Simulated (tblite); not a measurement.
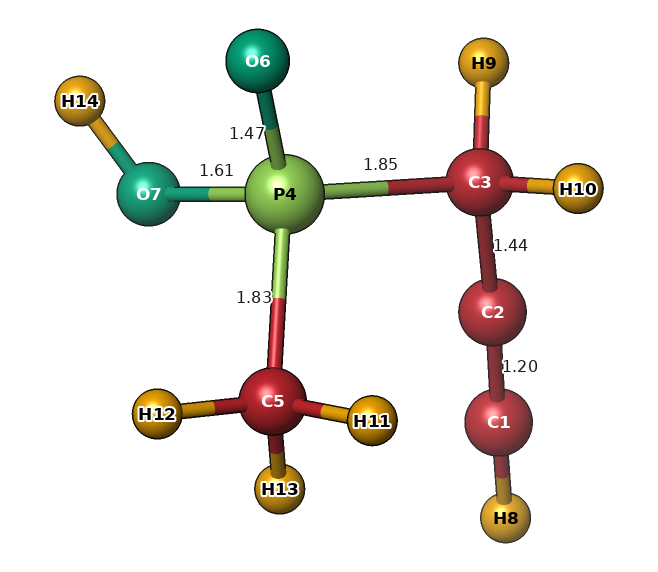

Bond lengths are marked in Å; every bond is drawn as one stick. The computed structure is the end point of a GFN2-xTB optimisation. A GFN2-xTB frequency run at this geometry shows a minimum.

Question: Assign a bond order to each marked bond.

Answer: C1–C2 triple; C2–C3 single; C3–P4 single; P4–C5 single; P4–O6 double; P4–O7 single.

Question: Give the structure as SMILES.

Answer: C#CC[P@@](C)(=O)O

The GFN2-xTB harmonic vibrations run behind this (14 atoms in its input) needed 0.38 s (wall time) on one thread of Arm Neoverse V1, with a peak memory of 0.18 GiB. The host was shared with other jobs, which can slow a run.
